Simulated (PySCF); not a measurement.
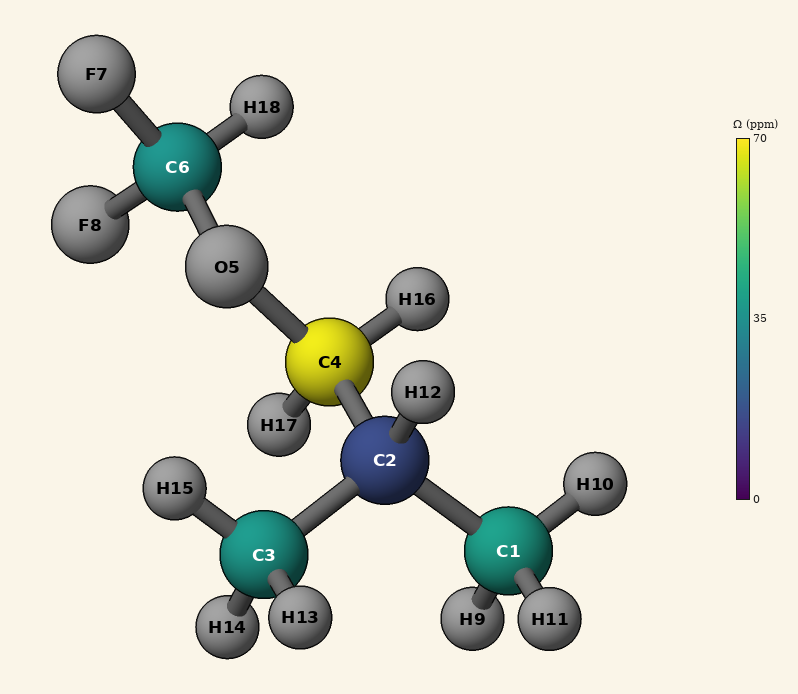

The C atoms are coloured by the span of their shielding tensor. Geometry: an end point of a reaction path computed with GFN2-xTB. Method: GIAO PBE0/pcSseg-1 NMR shielding, non-relativistic, gas phase (PySCF 2.14.0). Principal shieldings σ11 ≤ σ22 ≤ σ33, span Ω = σ33 − σ11, skew κ = 3(σiso − σ22)/Ω.

Question: Which C atom has the most anisotropic shielding?

Answer: C4, with a span of 68 ppm.

Give the shielding tensors of the C atoms.

```json
{"atom": "C1", "σ11": "150.9", "σ22": "159.4", "σ33": "189.8", "σiso": "166.7", "Ω": "39.0", "κ": "0.56"}
{"atom": "C2", "σ11": "144.9", "σ22": "155.5", "σ33": "161.3", "σiso": "153.9", "Ω": "16.4", "κ": "−0.29"}
{"atom": "C3", "σ11": "149.3", "σ22": "159.3", "σ33": "186.7", "σiso": "165.1", "Ω": "37.3", "κ": "0.47"}
{"atom": "C4", "σ11": "80.2", "σ22": "100.4", "σ33": "147.8", "σiso": "109.5", "Ω": "67.7", "κ": "0.40"}
{"atom": "C6", "σ11": "43.2", "σ22": "62.8", "σ33": "79.2", "σiso": "61.7", "Ω": "35.9", "κ": "−0.09"}
```

Shieldings and span in ppm.

Cost: the PBE0/pcSseg-1 NMR shielding run behind this (18 atoms in its input) took 26 s of wall time on one thread of Arm Neoverse V1, with a peak memory of 0.92 GiB. The host was shared with other jobs, which can slow a run.
